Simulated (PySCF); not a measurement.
Run report: C7H2MoO5, geometry relaxation

The run: geometry relaxation of C7H2MoO5 (Mo(C2H2)(CO)5). Method and program: PBE0-D3(BJ)/def2-SVP geometry optimisation, gas phase (PySCF 2.14.0).

It belongs to a series of runs on one base structure; here: one ligand: CO to C2H2.

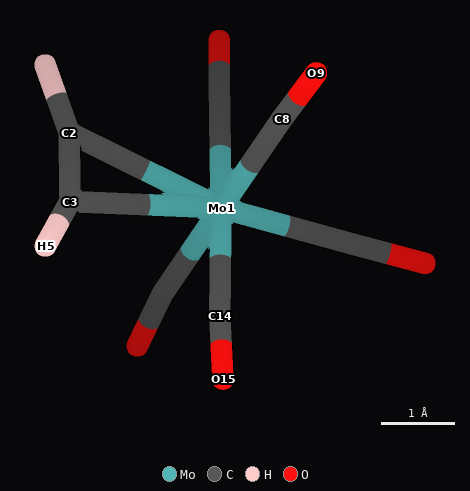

Figure 1. The starting structure (stick view, seen at a tilt; atoms are numbered from 1 in the order of the input). Sticks mark near contacts. Bond lengths as drawn: C–C 1.22 Å, C–H 1.08 to 1.09 Å, C–Mo 1.89 to 2.36 Å and C–O 1.08 to 1.18 Å.

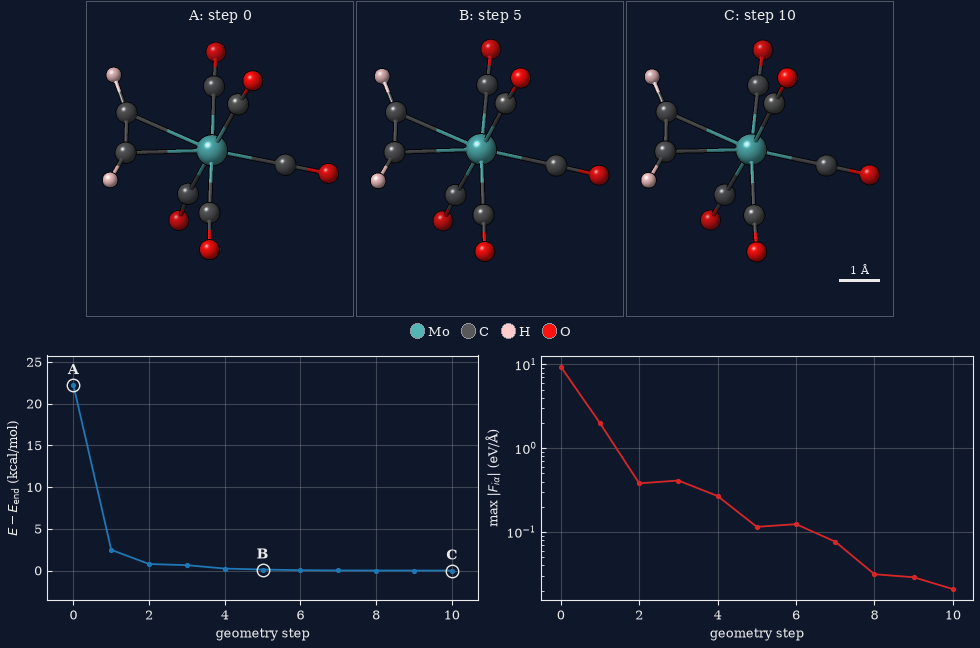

Figure 2. Frames of the relaxation (ball-and-stick view, seen at a tilt) above the curves, on which the letters mark them (steps are counted from 0).

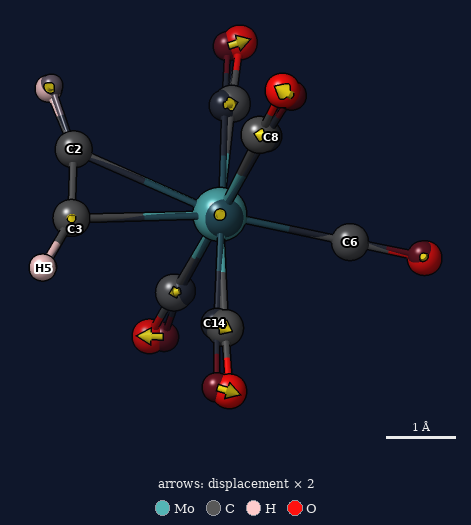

Figure 3. Start (faint) and end (solid) with the displacements as yellow arrows, magnified 2 times (ball-and-stick view, seen at a tilt). The two geometries are laid on each other by the best rigid fit. The atom that moves furthest after the best rigid fit is O11 (0.21 Å). Largest moves by element: O 0.21 Å, C 0.15 Å, H 0.10 Å, Mo 0.10 Å. Among the contacts that change: Mo1–C14 1.893 → 2.048 Å, Mo1–C8 1.960 → 2.051 Å, C8–O9 1.081 → 1.142 Å, Mo1–C3 2.307 → 2.343 Å. Among the angles that change: Mo1–C6–O7 174.4° → 179.9°, Mo1–C10–O11 174.0° → 179.2°, Mo1–C14–O15 174.8° → 179.0°. Over 10 geometry steps the energy falls by 22.2 kcal/mol. Largest force component: 9.4 eV/Å at the start, 0.021 eV/Å at the end. (Atoms are counted from 1 in the order of the input.)

These pictures come from the run below.

Input:
```
{"job": {"xc": "PBE0", "basis": "def2-SVP", "d3": "d3bj", "grid": 1, "maxiter": 30, "shake": 0.03, "kind": "geom"}, "charge": 0, "multiplicity": 1}
Mo     0.061790    -0.076850    -0.281690
C      0.003400     0.600670     1.973980
C     -0.089520    -0.619230     1.955120
H      0.156540     1.604250     2.379480
H     -0.075140    -1.615260     2.359730
C     -0.007470     0.013280    -2.249960
O      0.035960    -0.007940    -3.381700
C      2.021360    -0.061060    -0.339160
O      3.100470    -0.107040    -0.383260
C     -1.981770     0.069870    -0.302170
O     -3.130740     0.114570    -0.427540
C      0.094330     1.970780    -0.297950
O      0.040140     3.134280    -0.348890
C     -0.125480    -1.960120    -0.295570
O     -0.136630    -3.136310    -0.316420
```

The first line tells a small driver script what to run in PySCF; the rest is the geometry in Å.

Command:
```bash
OMP_NUM_THREADS=1 python <driver script> task.json out
```

Output:
```
step   0  E = -711.09179076  max force = 0.183333
step   1  E = -711.12324635  max force = 0.038751
step   2  E = -711.12595108  max force = 0.007405
step   3  E = -711.12617174  max force = 0.008003
step   4  E = -711.12682349  max force = 0.005223
step   5  E = -711.12700887  max force = 0.002240
step   6  E = -711.12712945  max force = 0.002412
step   7  E = -711.12717536  max force = 0.001490
step   8  E = -711.12719071  max force = 0.000609
step   9  E = -711.12719733  max force = 0.000559
step  10  E = -711.12720155  max force = 0.000404
optimisation converged
```

Trajectory as extended XYZ (Å, eV, eV/Å), 11 frames, from step=0 to step=10:
```
15
Properties=species:S:1:pos:R:3:forces:R:3 step=0 energy=-19349.79321
Mo    0.0618   -0.0769   -0.2817   -2.9652   4.7645   0.9666
C     0.0034    0.6007    1.9740    0.4735   2.1478   0.3135
C    -0.0895   -0.6192    1.9551    0.2376  -1.9400   0.3849
H     0.1565    1.6042    2.3795   -0.2105  -0.4270  -0.2249
H    -0.0751   -1.6153    2.3597   -0.1846  -0.2050   0.1099
C    -0.0075    0.0133   -2.2500    0.6591  -0.7709   0.9069
O     0.0360   -0.0079   -3.3817   -0.2557   0.2582  -1.7717
C     2.0214   -0.0611   -0.3392   -7.2860  -0.5742   0.4870
O     3.1005   -0.1070   -0.3833    9.4274  -0.0768  -0.4457
C    -1.9818    0.0699   -0.3022   -2.1487  -0.3484  -0.2923
O    -3.1307    0.1146   -0.4275    1.6826   0.1045   0.2589
C     0.0943    1.9708   -0.2979    0.0549   3.1613  -0.5513
O     0.0401    3.1343   -0.3489    0.1241  -2.6295   0.2654
C    -0.1255   -1.9601   -0.2956    0.7889  -6.1704  -0.5972
O    -0.1366   -3.1363   -0.3164   -0.3974   2.7060   0.1900
15
Properties=species:S:1:pos:R:3:forces:R:3 step=1 energy=-19350.64916
Mo    0.0323   -0.0240   -0.2747   -0.7709   0.7857  -0.1151
C     0.0167    0.6071    2.0080    0.2075  -0.0670  -0.1771
C    -0.0703   -0.6332    2.0010    0.2474  -0.1428  -0.0292
H     0.1677    1.5974    2.4087   -0.1336   0.0747   0.0164
H    -0.0525   -1.6372    2.4020   -0.1516   0.0288   0.0177
C    -0.0414    0.0420   -2.2910    0.4887  -0.3949   0.5468
O    -0.0560    0.0574   -3.4356   -0.1694   0.1170  -0.2284
C     2.1082   -0.1303   -0.2824   -1.9926   0.0893   0.1168
O     3.2360   -0.1904   -0.3092    1.5334  -0.0719  -0.0710
C    -2.0423    0.1070   -0.3216    0.3195  -0.2052   0.0276
O    -3.1771    0.1713   -0.4466    0.1465   0.0433   0.0728
C     0.0468    2.0582   -0.3596    0.0785  -0.2018  -0.0540
O    -0.0170    3.1991   -0.4197    0.0690  -0.3339   0.0465
C    -0.0746   -2.0739   -0.3139    0.1816  -0.8573  -0.2042
O    -0.1092   -3.2265   -0.3214   -0.0542   1.1361   0.0344
15
Properties=species:S:1:pos:R:3:forces:R:3 step=2 energy=-19350.72276
Mo    0.0209   -0.0189   -0.2755   -0.0334   0.0351   0.0793
C    -0.0005    0.6352    1.9794    0.1591  -0.2144   0.0051
C    -0.0907   -0.6072    2.0051    0.2280   0.0818  -0.0819
H     0.1362    1.6357    2.3605   -0.1149   0.0417   0.0579
H    -0.0956   -1.6026    2.4271   -0.1204   0.0256  -0.0052
C    -0.0256    0.0043   -2.2759    0.1332  -0.0217  -0.0233
O    -0.0624    0.0219   -3.4227   -0.0334   0.0057   0.0345
C     2.0795   -0.1038   -0.2956   -0.1991  -0.0148   0.1424
O     3.2200   -0.1463   -0.3370    0.0728  -0.0037  -0.0432
C    -2.0220    0.0683   -0.2941    0.1416   0.0261  -0.0725
O    -3.1576    0.1216   -0.3916   -0.2271   0.0002   0.0610
C     0.0955    2.0252   -0.3200   -0.1580  -0.3759  -0.1940
O     0.0751    3.1641   -0.3504    0.1078   0.3808   0.0334
C    -0.0764   -2.0669   -0.3678    0.0635   0.1572   0.0556
O    -0.1290   -3.2065   -0.3973   -0.0197  -0.1238  -0.0489
15
Properties=species:S:1:pos:R:3:forces:R:3 step=3 energy=-19350.72877
Mo    0.0141   -0.0002   -0.2717   -0.0465  -0.2323   0.0617
C     0.0162    0.5912    1.9995    0.1106   0.0208  -0.0485
C    -0.0711   -0.6505    1.9847    0.1455   0.0449   0.0174
H     0.1400    1.5807    2.4164   -0.0976   0.0007  -0.0008
H    -0.0870   -1.6573    2.3765   -0.0920   0.0091   0.0224
C    -0.0348    0.0372   -2.2659    0.0879  -0.1329  -0.1920
O    -0.0894    0.0712   -3.4121    0.0065   0.0068   0.0710
C     2.0593   -0.0900   -0.2485    0.4115   0.0181  -0.0377
O     3.2037   -0.1338   -0.2756   -0.3236  -0.0037   0.0271
C    -2.0262    0.0804   -0.2908   -0.0851   0.0763  -0.0077
O    -3.1645    0.1312   -0.3705   -0.0836  -0.0188   0.0448
C     0.0996    2.0284   -0.4199   -0.1129   0.1023   0.2383
O     0.1092    3.1671   -0.4984    0.0800   0.1275  -0.0868
C    -0.0733   -2.0472   -0.3310    0.0027   0.3796  -0.0784
O    -0.1286   -3.1847   -0.3487   -0.0033  -0.3984  -0.0308
15
Properties=species:S:1:pos:R:3:forces:R:3 step=4 energy=-19350.74650
Mo    0.0143   -0.0076   -0.2748   -0.1799  -0.0561   0.0640
C     0.0170    0.6152    1.9873    0.0978   0.0958   0.0002
C    -0.0673   -0.6259    1.9885    0.1083  -0.0663  -0.0169
H     0.1276    1.6109    2.3942   -0.0798  -0.0204  -0.0040
H    -0.0937   -1.6260    2.3957   -0.0725  -0.0090   0.0125
C    -0.0291    0.0064   -2.2732    0.0584   0.0091  -0.0910
O    -0.0833    0.0287   -3.4193    0.0199  -0.0204   0.0395
C     2.0586   -0.1014   -0.2467    0.2686   0.0296  -0.0588
O     3.2020   -0.1493   -0.2722   -0.2091  -0.0064   0.0341
C    -2.0362    0.0792   -0.2842   -0.1153   0.0293  -0.0125
O    -3.1767    0.1296   -0.3459    0.1058  -0.0137   0.0409
C     0.0968    2.0337   -0.3791   -0.0257   0.1599   0.0182
O     0.1231    3.1753   -0.4384    0.0320  -0.1314  -0.0140
C    -0.0672   -2.0528   -0.3713   -0.0199   0.0814   0.0240
O    -0.1185   -3.1923   -0.4164    0.0115  -0.0813  -0.0364
15
Properties=species:S:1:pos:R:3:forces:R:3 step=5 energy=-19350.75155
Mo    0.0139   -0.0083   -0.2723   -0.1152   0.0257  -0.0677
C     0.0014    0.6187    1.9878    0.0835   0.0272  -0.0050
C    -0.0799   -0.6233    1.9884    0.0948  -0.0433  -0.0105
H     0.0896    1.6145    2.3980   -0.0495   0.0010   0.0006
H    -0.1256   -1.6220    2.3980   -0.0428  -0.0002   0.0066
C    -0.0098   -0.0031   -2.2751   -0.0584   0.0343   0.0141
O    -0.0521    0.0111   -3.4214    0.0461  -0.0214   0.0084
C     2.0606   -0.0936   -0.2662    0.0895  -0.0162   0.0686
O     3.2029   -0.1404   -0.2991   -0.0856   0.0056  -0.0028
C    -2.0401    0.0778   -0.2534   -0.0420   0.0093  -0.0449
O    -3.1816    0.1245   -0.2835    0.0782  -0.0037   0.0278
C     0.1100    2.0360   -0.3789   -0.0019   0.0706   0.0009
O     0.1620    3.1761   -0.4438    0.0027  -0.1031  -0.0067
C    -0.0676   -2.0521   -0.3847   -0.0108  -0.0494   0.0289
O    -0.1164   -3.1920   -0.4499    0.0115   0.0637  -0.0182
15
Properties=species:S:1:pos:R:3:forces:R:3 step=6 energy=-19350.75483
Mo    0.0060   -0.0069   -0.2754   -0.1240   0.0443  -0.0156
C     0.0150    0.6218    1.9812    0.0231  -0.0268   0.0037
C    -0.0626   -0.6213    1.9830    0.0264  -0.0142  -0.0073
H     0.0854    1.6178    2.3931   -0.0173   0.0156   0.0092
H    -0.1234   -1.6185    2.3951   -0.0076   0.0079   0.0037
C    -0.0202   -0.0123   -2.2796    0.0066   0.0596   0.0561
O    -0.0570   -0.0088   -3.4259    0.0238  -0.0200  -0.0226
C     2.0530   -0.0909   -0.2367    0.0344  -0.0373  -0.0463
O     3.1948   -0.1390   -0.2494   -0.0260   0.0120   0.0270
C    -2.0480    0.0808   -0.2481    0.0840  -0.0116   0.0137
O    -3.1890    0.1254   -0.2532   -0.0334   0.0083  -0.0018
C     0.1141    2.0370   -0.3842    0.0344  -0.0447  -0.0411
O     0.1921    3.1741   -0.4567   -0.0239   0.0113   0.0029
C    -0.0739   -2.0483   -0.4052   -0.0089  -0.0981   0.0142
O    -0.1191   -3.1871   -0.4940    0.0084   0.0936   0.0042
15
Properties=species:S:1:pos:R:3:forces:R:3 step=7 energy=-19350.75608
Mo    0.0040   -0.0043   -0.2754   -0.0766   0.0083  -0.0110
C     0.0149    0.6173    1.9827    0.0192  -0.0092   0.0063
C    -0.0606   -0.6260    1.9814    0.0123   0.0039   0.0004
H     0.0782    1.6126    2.3986   -0.0090   0.0026  -0.0011
H    -0.1261   -1.6232    2.3925    0.0023   0.0020   0.0022
C    -0.0178   -0.0065   -2.2780    0.0126   0.0235   0.0264
O    -0.0455   -0.0056   -3.4246    0.0133  -0.0077  -0.0214
C     2.0515   -0.0980   -0.2361    0.0030   0.0019  -0.0227
O     3.1928   -0.1498   -0.2431    0.0058  -0.0001   0.0161
C    -2.0465    0.0884   -0.2402    0.0422  -0.0126   0.0136
O    -3.1875    0.1362   -0.2362   -0.0321   0.0074  -0.0050
C     0.1115    2.0378   -0.3976    0.0485  -0.0287  -0.0019
O     0.1893    3.1742   -0.4804   -0.0260   0.0173  -0.0044
C    -0.0743   -2.0456   -0.4039   -0.0214  -0.0338  -0.0039
O    -0.1167   -3.1837   -0.4955    0.0059   0.0251   0.0064
15
Properties=species:S:1:pos:R:3:forces:R:3 step=8 energy=-19350.75650
Mo    0.0013   -0.0039   -0.2760   -0.0196   0.0030  -0.0058
C     0.0178    0.6145    1.9831    0.0133   0.0034   0.0042
C    -0.0572   -0.6288    1.9809    0.0024   0.0066   0.0026
H     0.0783    1.6097    2.4001   -0.0040  -0.0013  -0.0058
H    -0.1251   -1.6255    2.3926    0.0075  -0.0015  -0.0006
C    -0.0168   -0.0027   -2.2780    0.0273  -0.0128  -0.0021
O    -0.0351   -0.0039   -3.4249    0.0001   0.0052  -0.0035
C     2.0502   -0.0992   -0.2339   -0.0313  -0.0083  -0.0080
O     3.1913   -0.1509   -0.2326    0.0251   0.0006   0.0063
C    -2.0471    0.0917   -0.2361   -0.0037   0.0029   0.0131
O    -3.1883    0.1423   -0.2280   -0.0041   0.0025  -0.0052
C     0.1165    2.0365   -0.4069    0.0055  -0.0077   0.0170
O     0.1918    3.1725   -0.4977   -0.0078   0.0098  -0.0054
C    -0.0836   -2.0455   -0.4034   -0.0094   0.0155  -0.0125
O    -0.1267   -3.1831   -0.4953   -0.0012  -0.0179   0.0057
15
Properties=species:S:1:pos:R:3:forces:R:3 step=9 energy=-19350.75668
Mo    0.0003   -0.0043   -0.2767   -0.0056  -0.0075  -0.0028
C     0.0207    0.6156    1.9821    0.0123   0.0031   0.0028
C    -0.0538   -0.6277    1.9809   -0.0039   0.0038   0.0033
H     0.0801    1.6114    2.3976   -0.0021   0.0002  -0.0041
H    -0.1218   -1.6239    2.3940    0.0090  -0.0018  -0.0021
C    -0.0139   -0.0029   -2.2786    0.0284  -0.0180  -0.0147
O    -0.0265   -0.0050   -3.4258   -0.0041   0.0078   0.0080
C     2.0489   -0.1061   -0.2324   -0.0288   0.0041   0.0003
O     3.1899   -0.1604   -0.2255    0.0227  -0.0035   0.0005
C    -2.0473    0.0974   -0.2347   -0.0212   0.0024   0.0082
O    -3.1885    0.1520   -0.2254    0.0082   0.0011  -0.0035
C     0.1160    2.0354   -0.4083   -0.0011   0.0042   0.0098
O     0.1869    3.1716   -0.5014   -0.0011   0.0057  -0.0015
C    -0.0896   -2.0459   -0.4049   -0.0089   0.0187  -0.0077
O    -0.1341   -3.1834   -0.4967   -0.0040  -0.0202   0.0034
15
Properties=species:S:1:pos:R:3:forces:R:3 step=10 energy=-19350.75679
Mo   -0.0012   -0.0057   -0.2780    0.0035  -0.0052  -0.0011
C     0.0266    0.6181    1.9801    0.0103   0.0052   0.0012
C    -0.0479   -0.6252    1.9810   -0.0114  -0.0022   0.0031
H     0.0865    1.6152    2.3922   -0.0010  -0.0012  -0.0008
H    -0.1150   -1.6206    2.3960    0.0088  -0.0022  -0.0023
C    -0.0073   -0.0055   -2.2801    0.0183  -0.0134  -0.0147
O    -0.0119   -0.0075   -3.4273   -0.0048   0.0061   0.0112
C     2.0465   -0.1166   -0.2295   -0.0052   0.0060   0.0082
O     3.1873   -0.1750   -0.2144    0.0023  -0.0043  -0.0062
C    -2.0486    0.1066   -0.2340   -0.0208   0.0014  -0.0015
O    -3.1895    0.1683   -0.2247    0.0145  -0.0003   0.0002
C     0.1177    2.0337   -0.4095   -0.0149   0.0149  -0.0053
O     0.1833    3.1702   -0.5043    0.0088  -0.0102   0.0052
C    -0.1043   -2.0473   -0.4066    0.0002   0.0143   0.0035
O    -0.1550   -3.1848   -0.4969   -0.0085  -0.0089  -0.0009
```

Summary:

| quantity | value |
| --- | --- |
| outcome | converged |
| total energy | −711.127202 hartree |
| dipole moment | 2.48 D |
| point group | C2v |
| hardware | 1 CPU thread, shared host |
| wall time | 5.6 min |
| peak memory | 1.1 GiB |

The run takes a singlet; with an open-shell metal another spin state may lie lower.

Hardware used: one thread of Intel Xeon Platinum 8488C. The machine was shared with other jobs.
